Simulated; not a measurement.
BNH6SO: several calculations on one system

## 1. Relaxation

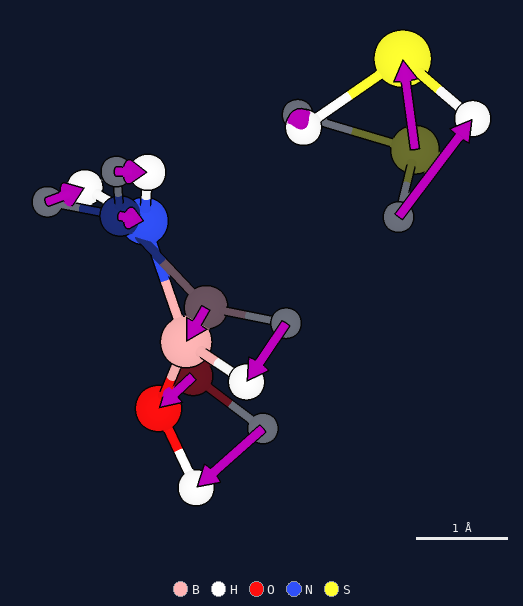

This is a relaxation of BNH6SO. The starting structure is drawn faded, the final one solid; purple arrows show the displacements, at their true length. The two geometries are superimposed by the best rigid fit.

Style: ball-and-stick. Shown at a tilt.

The run was meant to prepare an end point of a later path (reaction) calculation, from a guessed geometry; whether the relaxed structure still is that end point isn't judged here.

Level of theory: RKS PBE-D4/6-31G*.

The input:
```yaml
crystal:
  periodic: [false, false, false]
  atoms:
    - { symbol: B, position_ang: [-0.193054, -0.254109, -0.166416] }
    - { symbol: H, position_ang: [-0.147436, -0.553275, 0.995114] }
    - { symbol: O, position_ang: [0.939047, -0.045472, -0.924759] }
    - { symbol: H, position_ang: [1.734356, -0.046046, -0.361993] }
    - { symbol: "N", position_ang: [-1.459811, -0.137742, -0.788232] }
    - { symbol: H, position_ang: [-2.32105, -0.422573, -0.332329] }
    - { symbol: H, position_ang: [-1.560081, 0.055265, -1.783517] }
    - { symbol: S, position_ang: [-0.084537, 2.481742, 1.292497] }
    - { symbol: H, position_ang: [-0.882573, 2.212474, 0.226455] }
    - { symbol: H, position_ang: [-0.191961, 1.168835, 1.71408] }
basis:
  gaussian: { orbitals: "6-31G*" }
hamiltonian:
  xc: pbe
  dispersion: d4
relax:
  f_tol: 0.03
  max_steps: 50
```

Run as
```bash
dft run input.yaml --threads 1 --pin off --max-ram 2048MiB --backend cpu --events-out ev --progress --plain --runs-dir out
```

Describe the change and its energy.

Answer. H10 moves most after the best rigid fit: 1.37 Å. Largest moves by element: H 1.37 Å, S 1.02 Å, O 0.53 Å, B 0.44 Å, N 0.34 Å. Among the contacts that change: S8–H10 1.383 → 1.359 Å, S8–H9 1.359 → 1.373 Å, B1–H2 1.200 → 1.211 Å, B1–N5 1.416 → 1.422 Å. The energy falls by 17.0 kJ/mol in 18 accepted moves (19 points after the start). The largest force component goes from 0.67 to 0.015 eV/Å. The line search rejected the trial step at point 13 of the run, counted from 0. The forces were under the threshold at step 15 (counted from 0), but the run went on from there. The run took 48 s on 1 thread of Arm Neoverse V2, with other jobs on the host, peak memory 0.15 GiB.

## 2. Relaxation

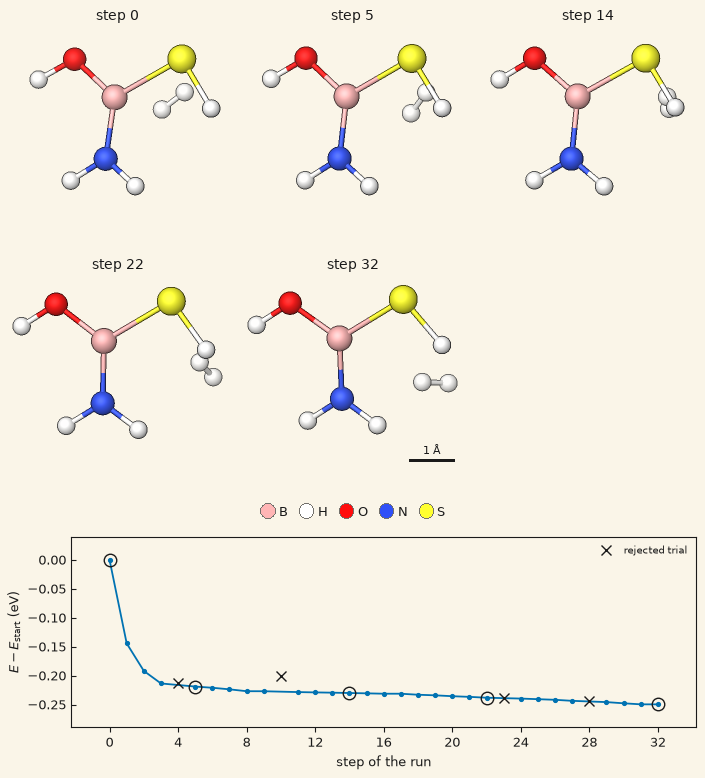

Frames of a relaxation of BNH6SO, marked on the history of the run. The picture is a ball-and-stick view, seen from a free direction.

The run was meant to prepare an end point of a later path (reaction) calculation, from a guessed geometry; whether the relaxed structure still is that end point isn't judged here.

These are results of RKS PBE-D4/6-31G* in the program, not measurements. Set-up: no spin polarisation; force threshold 0.03 eV/Å; at most 50 steps.

> What happens along the run?

An H atom moves most after the best rigid fit: 1.36 Å. Largest moves by element: H 1.36 Å, O 0.84 Å, S 0.50 Å, B 0.40 Å, N 0.34 Å. Some distances before and after: H–H 0.713 → 0.752 Å, B–S 1.877 → 1.851 Å, B–N 1.418 → 1.423 Å. The energy falls by 0.250 eV in 28 accepted moves (32 points after the start). The largest force component goes from 1.6 to 0.017 eV/Å. The line search rejected the trial steps at points 4, 10, 23, 28 of the run, counted from 0. The forces were under the threshold at step 11 (counted from 0), but the run went on from there. The run took 82 s on 1 thread of Arm Neoverse V2 (shared host), peak memory 0.14 GiB. From step 0 to 5: an H atom moves most (0.68 Å), energy −0.219 eV. From step 5 to 14: an H atom moves most (0.57 Å), energy −0.011 eV. From step 14 to 22: an H atom moves most (0.52 Å), energy −0.008 eV. From step 22 to 32: an H atom moves most (0.50 Å), energy −0.011 eV.

Limits of the set-up: the start holds two separate molecules, 2.4 Å apart at their closest, whose relative position is a soft coordinate.

## 3. Path

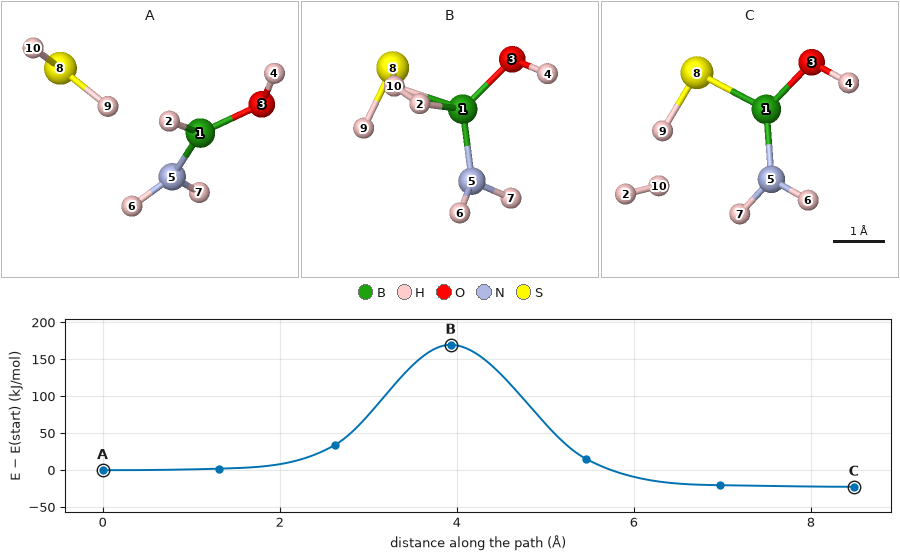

A nudged-elastic-band calculation for BNH6SO. Images are numbered from 0 (start) to 6 (end). Frames A to C are images 0, 3, 6. The picture is a ball-and-stick view, seen at a tilt.

Computed with an electronic-structure code, RKS PBE-D4/6-31G*. Settings: 5 movable images; climbing image; force threshold 0.05 eV/Å; iteration limit 60; starting path through a guess of the saddle point.

### Read off the barrier and say what moves.

Breaking: B1–H2 (1.21 → 1.38 at the top → 3.89 Å), S8–H10 (1.36 → 1.71 at the top → 3.65 Å). Forming: B1–S8 (4.08 → 2.14 at the top → 1.85 Å), H2–H10 (3.98 → 1.02 at the top → 0.75 Å). The energy climbs by 169.7 kJ/mol to image 3 and then falls by 192.2 kJ/mol, so the end point sits at −22.5 kJ/mol. The band converged in 16 iterations. The largest component of the band force went from 26 to 0.04 eV/Å. The climbing image converged on the top of the path. Its vibrational analysis gives 2 imaginary modes over 30i cm⁻¹, so it isn't confirmed as a transition state.
